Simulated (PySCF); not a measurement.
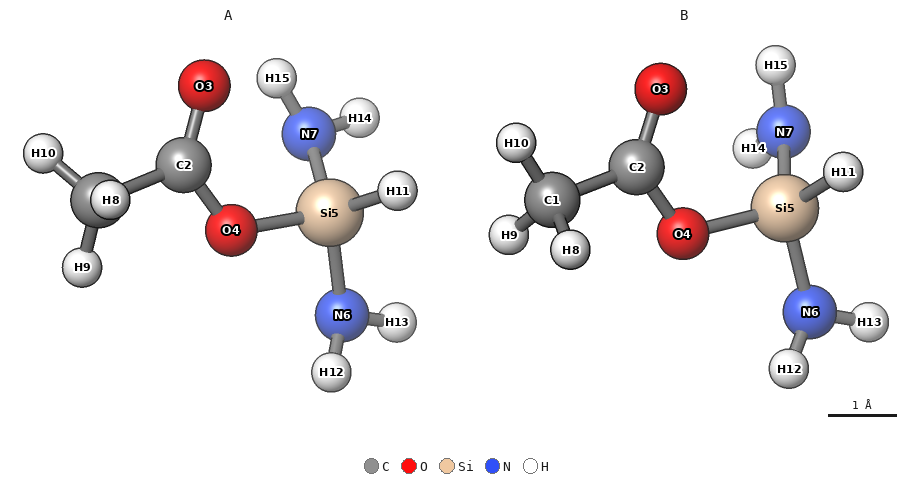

Two geometries of C2H8N2O2Si, drawn at one scale. One is the start of a relaxation, the other its converged end. Style: ball-and-stick. Shown from a free direction.

Computed with PySCF, PBE0-D3(BJ)/def2-SVP geometry optimisation, gas phase. 

Question: Which of the two is the end point?

Answer: Structure B is the relaxed one. The start comes from GFN2-xTB. Its atoms were then displaced at random by about 0.01 Å. After 21 geometry steps the energy has fallen by 9.39 kcal/mol. The atom that moves furthest after the best rigid fit is H14 (1.07 Å). Largest moves by element: H 1.07 Å, N 0.28 Å, O 0.13 Å, Si 0.07 Å, C 0.06 Å. Some distances before and after: C2–O4 1.285 → 1.334 Å, C1–C2 1.538 → 1.500 Å, Si5–H11 1.452 → 1.486 Å, C1–H8 1.069 → 1.100 Å. Bond angles that change, for instance: O4–Si5–N7 107.9° → 117.6°, N7–Si5–H11 117.5° → 108.3°, H8–C1–H9 112.7° → 107.0°. Among other motions, groups turn about C1–C2 by about 40°.

The PBE0-D3(BJ)/def2-SVP geometry optimisation behind this (15 atoms in its input) took 5.2 min (wall time) on one thread of Arm Neoverse N1, with a peak memory of 0.61 GiB. The host was shared with other jobs.
